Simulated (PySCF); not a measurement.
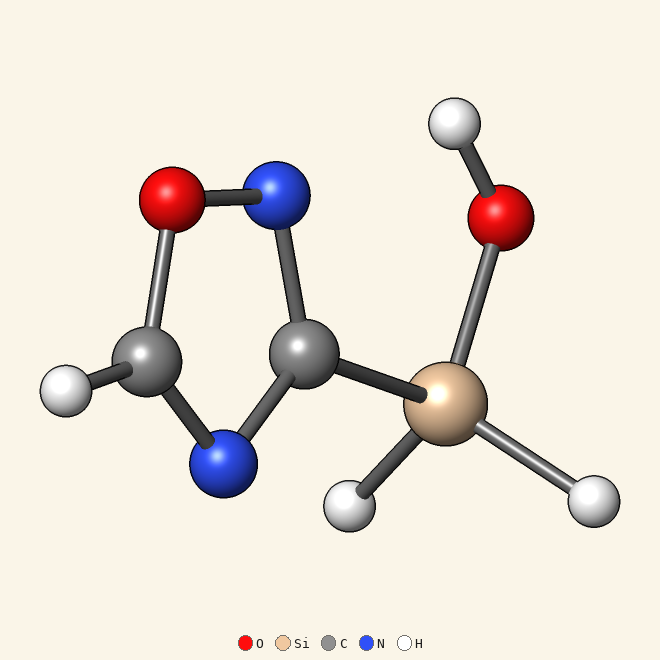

(Drawn from a calculation with PySCF.)

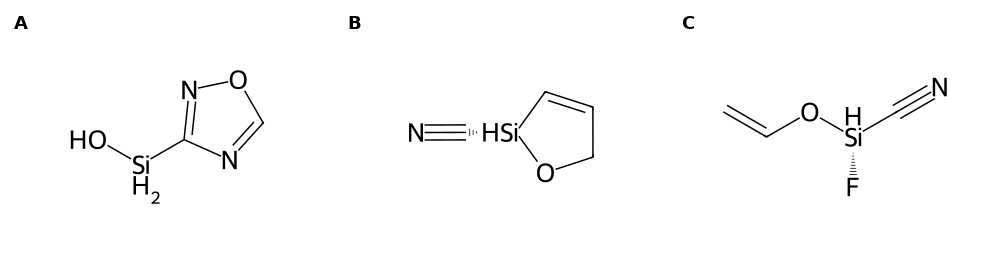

The first picture shows one of the molecules drawn in the second. Which?

A, `O[SiH2]c1ncon1`.

Run times: 3 timed runs behind this (inputs of 11 to 12 atoms) needed 41 to 60 s of wall time each, on one thread of Arm Neoverse V1. The hosts were shared with other jobs, which can slow a run.
